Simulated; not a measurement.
## Single-point calculation, with input and output: La₃Tl

The run: single-point calculation of La₃Tl (4 atoms in the cell). Method and program: DFT PBE, scalar-relativistic, plane waves, PAW, no spin polarisation.

Figures and captions count atoms from 1; the log counts them from 0 in places.

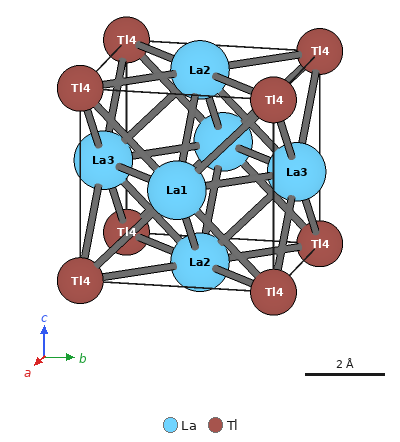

Fig. 1: The structure (ball-and-stick view of the cell of the calculation, seen slightly off an axis; atoms are numbered from 1 in the order of the input). Near neighbours in the crystal (not all of them lie inside the picture): La has 8 La at 3.58 Å and 4 Tl at 3.58 Å; Tl has 12 La at 3.58 Å.

Summary

```json
{"quantity": "outcome", "value": "converged"}
{"quantity": "space group (tolerance 0.01 Å)", "value": "Pm-3m (221)"}
{"quantity": "electrons treated", "value": "46"}
{"quantity": "free energy", "value": "−30195.3960 eV"}
{"quantity": "Fermi energy", "value": "11.877 eV"}
{"quantity": "gap on the k-point mesh", "value": "none (metallic)"}
{"quantity": "pressure", "value": "0.51 GPa"}
{"quantity": "largest force (length of the vector)", "value": "under 0.001 eV/Å"}
{"quantity": "hardware", "value": "8 threads of Intel Xeon @ 2.70GHz, 189 GiB of memory available, shared host"}
{"quantity": "wall time", "value": "2.3 s (CPU time 13 s)"}
{"quantity": "peak memory", "value": "0.65 GiB"}
```

Spin–orbit coupling is left out, which matters for Tl.

Input
```yaml
crystal:
  lattice:
    - [5.0600023955, 0.0, 0.0]
    - [0.0, 5.0600023955, 0.0]
    - [0.0, 0.0, 5.0600023955]
  atoms:
    - { symbol: La, position: [0.0, 0.5, 0.5] }
    - { symbol: La, position: [0.5, 0.5, 0.0] }
    - { symbol: La, position: [0.5, 0.0, 0.5] }
    - { symbol: Tl, position: [0.0, 0.0, 0.0] }
basis:
  ecutwfc: 420
  ecutrho_ratio: 4
kpoints:
  mp_grid: { grid: [8, 8, 8] }
hamiltonian:
  xc: pbe
scf:
  occupations: { method: gaussian, width: 0.05 }
output:
  forces: true
  stress: true
  eigenvalues: true
```

Command:
```bash
dft run input.yaml --threads 8 --pin off --max-ram 15360MiB --backend cpu --events-out ev --progress --plain --runs-dir out
```

The program's output
```
Engine: dft, x86_64-unknown-linux-gnu
Pseudopotentials: kind: paw
Pseudopotential: La, paw, valence charge 11, recommended cutoff 420 eV (normal), La.paw
Pseudopotential: Tl, paw, valence charge 13, recommended cutoff 420 eV (normal), Tl.paw
Functional definition: PBE
  parameter kappa = 0.804
  parameter beta = 0.06672455060314922
  exchange = pbe_x(kappa = kappa, mu = beta*pi^2/3)
  correlation = pbe_c(beta = beta)
Crystal: 4 atoms, lattice volume = 129.554 Å³
Basis set: ecut = 420 eV, 2517 PW (Γ), exchange–correlation on 72×72×72 points (8 copies of the dense FFT grid, shifted against one another)
Bands: 28, of which v1, the nominal top of the filled ones, is band 23 counted from 1 (22 counted from 0)
Symmetry: 48 space group operations
Space group: Pm-3m (ITA 221), of the structure as read, at distance tolerance 5.1e-5 Å
k-points: 35 of 512
Non-local potential: La, projectors of the file, l = 0: 3, l = 1: 2, l = 2: 2, l = 3: 3
Non-local potential: Tl, projectors of the file, l = 0: 2, l = 1: 2, l = 2: 2, l = 3: 1
PAW form: soft (Blöchl's): semilocal exchange-correlation on the pseudo side does not see the compensation charge
PAW one-centre angular grid: La, 590 points (default); XC on 64 Gauss nodes
PAW one-centre angular grid: Tl, 590 points (default); XC on 64 Gauss nodes
Initial density: superposition of atomic densities (neutral atoms: chi_scale 0, normalization atom), corrected by the library's trained network
Initial wavefunctions: pseudopotential atomic-orbital guess
Functional: x = pbe(κ = 0.804, μ = 0.2195149727645171), c = pbe(β = 0.06672455060314922)
SCF iter   1: F=—  HF=-30195.409291 eV  |F-HF|=—  |Δ(HF+E_count)|=         —  Δρ=3.92e-3  dr2=5.02e-2  ethr=1.77e-3  ⟨swp⟩=5.4  Hψ=4472  notcnv=0
preconditioner: auto → Kerker (q_TF=auto, 2.296 Å⁻¹)  [metal: Δε(μ)=0.017 eV  Ē_g=11.503 eV  σ=0.050 eV  W_gap=0.19  n_scr=26 (ndim 8)  ℏωp=20.6 eV  f_vac=0.000  D(μ)=7.02/eV (n_scr^D=80)]
SCF iter   2: F=—  HF=-30195.400969 eV  |F-HF|=—  |Δ(HF+E_count)|=   8.32e-3  Δρ=2.57e-3  dr2=2.29e-2  ethr=1.09e-4  ⟨swp⟩=1.5  Hψ=1308  notcnv=0
SCF iter   3: F=—  HF=-30195.395898 eV  |F-HF|=—  |Δ(HF+E_count)|=   5.07e-3  Δρ=5.17e-4  dr2=3.09e-4  ethr=4.98e-5  ⟨swp⟩=2.3  Hψ=1521  notcnv=0  defer=1
SCF iter   4: F=—  HF=-30195.395880 eV  |F-HF|=—  |Δ(HF+E_count)|=   1.85e-5  Δρ=1.21e-4  dr2=2.41e-5  ethr=6.72e-7  ⟨swp⟩=2.1  Hψ=1627  notcnv=0  defer=1
SCF iter   5: F=—  HF=-30195.395960 eV  |F-HF|=—  |Δ(HF+E_count)|=   8.03e-5  Δρ=3.55e-5  dr2=1.49e-6  ethr=5.23e-8  ⟨swp⟩=2.7  Hψ=1799  notcnv=0  defer=3
SCF iter   6: F=-30195.395961 eV  HF=-30195.395961 eV  |F-HF|=1.09e-8  |Δ(HF+E_count)|=   2.90e-7  Δρ=6.30e-6  dr2=3.79e-8  ethr=2.17e-10  ⟨swp⟩=7.5  Hψ=5322  notcnv=0
SCF 1 converged in 6 iterations: F = -30195.395961 eV  dr2 = 3.79e-8
  greatest PAW one-centre occupation: 0.973 electrons in one spin orbital (limit 2), on the La atom at site 2 (counted from 0), in its partial waves of l = 0
SCF converged after 6 iterations
Free energy (F): -30195.395961 eV
Harris-Foulkes:  -30195.395961 eV  (|F-HF|=1.09e-8)
Internal energy: -30195.387434 eV  (E = F + TS)
E sigma→0 (E₀):  -30195.391697 eV
Entropy (-TS):   -0.008526 eV (-2.132 meV/atom)
Fermi energy:    11.877086 eV
--- Per-component energies (eV) ---
  E_band       = -77.265596
  E_kinetic    = 917.084473
  E_local      = -1833.490349  (includes V_loc(G=0)·N_el)
  E_nonlocal   = 600.325610
  E_hartree    = 645.141056
  E_xc         = -649.483640
  E_vxc        = -586.431448  (∫ρ·V_xc dr)
  E_paw        = -26414.275602  (= ΣΔE_a)
  E_vpaw       = -465.035760  (= ΣTr[D̂ρ^β])
  E_aug_tail   = 0.000033  (compensation charges beyond the density's cutoff)
  E_ewald      = -3460.689014
  E_smearing   = -0.008526  (= −TS)
  E_closure    = -0.000000  (closes the sum)
  Σ components = -30195.395961   (vs F -30195.395961, Δ=0.00e0)
--- Forces (eV/Å), atoms counted from 1 ---
  atom   1  La     0.00000000     0.00000000    -0.00000000
  atom   2  La     0.00000000    -0.00000000    -0.00000000
  atom   3  La     0.00000000    -0.00000000    -0.00000000
  atom   4  Tl    -0.00000000     0.00000000     0.00000000
  max |Σ_I F_I| component: 8.15e-30 eV/Å
--- Stress (GPa, compression-positive) ---
        0.506966      -0.000000       0.000000
        0.000000       0.506966       0.000000
        0.000000       0.000000       0.506966
  P = ⅓ Tr σ = 0.5070 GPa (5.070 kbar)
--- Band table (eV; the first three rows and the last of 35) ---
  k-point 0: bands = ["-21.0072", "-20.6807", "-20.6807", "-5.2637", "-5.2637", "-5.2637", "-4.4031", "-4.4031", "-4.4031", "-3.9460", "-3.9460", "-3.9460", "0.9003", "0.9003", "0.9003", "0.9094", "0.9094", "5.0383", "9.2148", "11.0522", "11.0522", "11.0522", "11.0946", "11.0946", "12.6920", "12.6920", "12.6920", "13.2465"]
  k-point 1: bands = ["-20.9965", "-20.6920", "-20.6805", "-5.2379", "-5.2379", "-5.2255", "-4.4164", "-4.4164", "-4.4121", "-4.0111", "-3.9683", "-3.9683", "0.9006", "0.9087", "0.9087", "0.9145", "0.9162", "5.1437", "9.3643", "10.9096", "11.0797", "11.0991", "11.0991", "11.2397", "12.5205", "12.6375", "12.6375", "13.2139"]
  k-point 2: bands = ["-20.9664", "-20.7232", "-20.6800", "-5.1677", "-5.1677", "-5.1130", "-4.4582", "-4.4582", "-4.4337", "-4.1874", "-4.0204", "-4.0204", "0.9016", "0.9267", "0.9293", "0.9293", "0.9325", "5.4229", "9.7611", "10.3321", "11.1513", "11.1675", "11.1675", "11.6482", "12.5270", "12.6227", "12.6227", "13.1249"]
  k-point 34: bands = ["-20.7873", "-20.7873", "-20.7873", "-5.7321", "-5.1617", "-5.1617", "-5.1617", "-3.9865", "-3.9865", "-3.9528", "-3.9528", "-3.9528", "0.9034", "0.9034", "0.9034", "0.9550", "0.9550", "5.4264", "10.8105", "10.8105", "10.8105", "12.1649", "12.1649", "12.1649", "13.0698", "13.2250", "13.2250", "13.2250"]
```

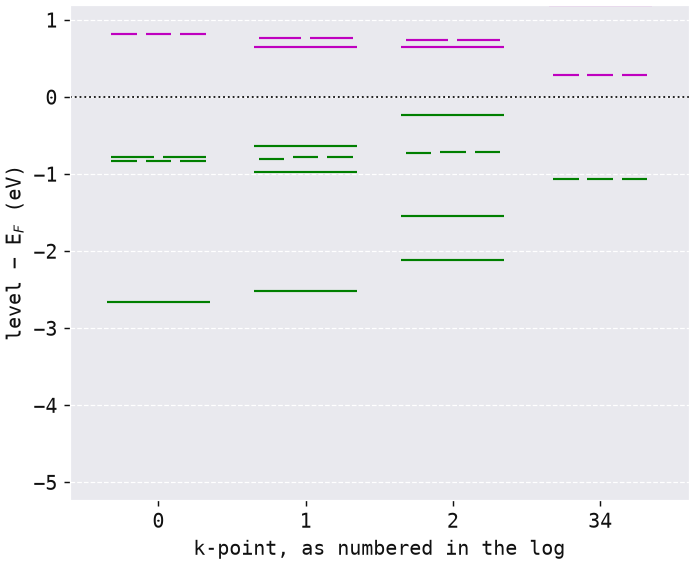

Fig. 2: Kohn–Sham levels near the Fermi level (dotted) at the few k-points that the log prints; levels within 0.02 eV of each other stand side by side. The system is metallic on the full mesh.
